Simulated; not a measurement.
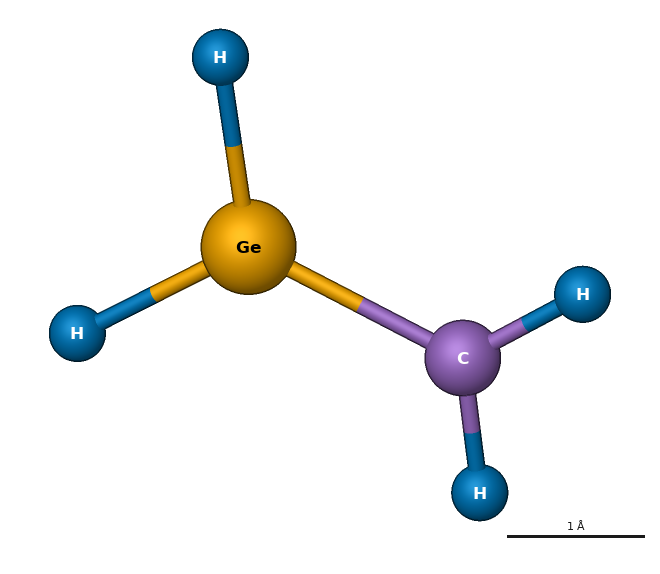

Rendered structure (ball-and-stick style). Every bond is drawn as one stick, whatever its order.

Computed geometry: PBE0-D4/def2-TZVP optimisation.

Give the formula.

CH4Ge, 6 atoms: 1 carbon, 4 hydrogen and 1 germanium.

How many atoms are distinct by symmetry?

4: 1 Ge, 1 C, 2 H, 2 H.

More results for the same structure follow; atom numbers are the same in all pictures, views and colours differ.

Vibrations

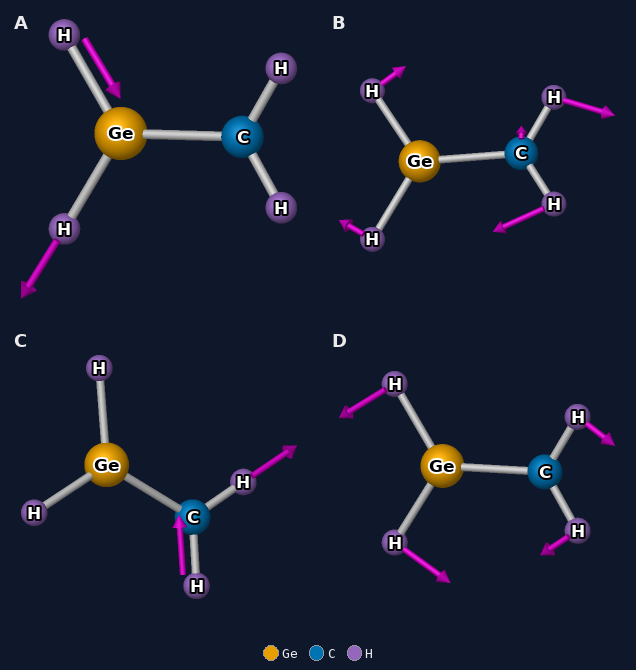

4 normal modes of one molecule or complex, as arrows. Harmonic vibrations computed with RKS PBE0-D4/def2-TZVP at a stationary point of the same level.

Match the panels to the wavenumbers 458 cm⁻¹, 812 cm⁻¹, 2210 cm⁻¹, 3282 cm⁻¹.

A: 2210 cm⁻¹, out-of-phase stretching of 2 Ge–H bonds
B: 812 cm⁻¹, Ge–C–H bending
C: 3282 cm⁻¹, out-of-phase stretching of 2 C–H bonds
D: 458 cm⁻¹, C–Ge–H bending

Electronic properties

Method: RKS PBE0-D4/def2-TZVPP.

Computed properties:

- HOMO energy (Kohn–Sham orbital): −6.48 eV
- LUMO energy (Kohn–Sham orbital): −1.24 eV
- HOMO–LUMO gap: 5.24 eV

Thermal motion

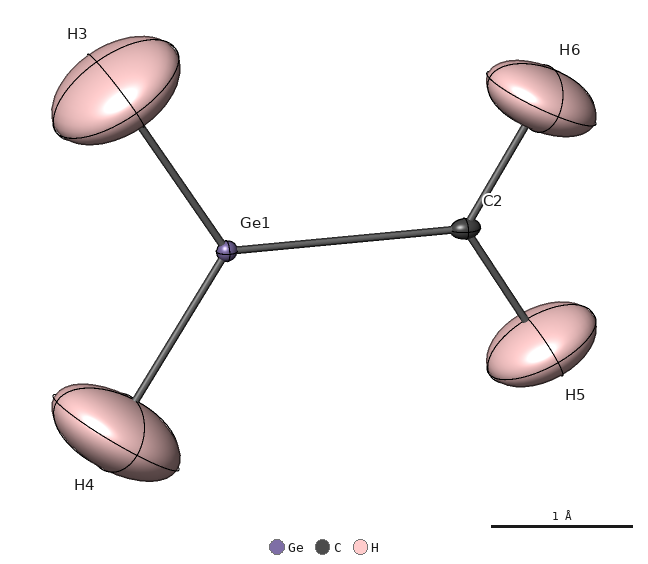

Displacement ellipsoids at the 50 % level, enlarged 2 times, from the internal vibrations of the free molecule (harmonic, no overall translation or rotation; no half-axis is drawn under 0.075 Å). Vibrations computed with RKS PBE0-D4/def2-TZVP. Temperature: 298 K.

Which atom moves most?

H3, H4, with U_eq = 0.0211 Å².

Does H3 move more along its bond or across it?

Across it: the root-mean-square amplitude is 0.087 Å along the bond and up to 0.168 Å across, since bending and torsion are softer than stretching.

Give the displacement parameters, one line for each set of equivalent atoms.

```tsv
atom	U_eq (Å²)	rms amplitudes (Å)
Ge1	0.00004	0.005, 0.007, 0.007
C2	0.00082	0.020, 0.028, 0.036
H3, H4	0.0211	0.087, 0.167, 0.168
H5, H6	0.0143	0.073, 0.136, 0.138
```

Wall times with 6 atoms in the input: PBE0-D4/def2-TZVPP, 0.75 s; PBE0-D4/def2-TZVP relaxation, 4.5 s; PBE0-D4/def2-TZVP vibrational analysis, 19 s. They ran on 4 threads of Arm Neoverse V1. Launch command: `dft run in.yaml --threads 4 --pin off --events-out ev --progress --plain --max-ram 9574MiB`. This isn't a like-for-like benchmark. The hosts were shared, and the program was a development build.
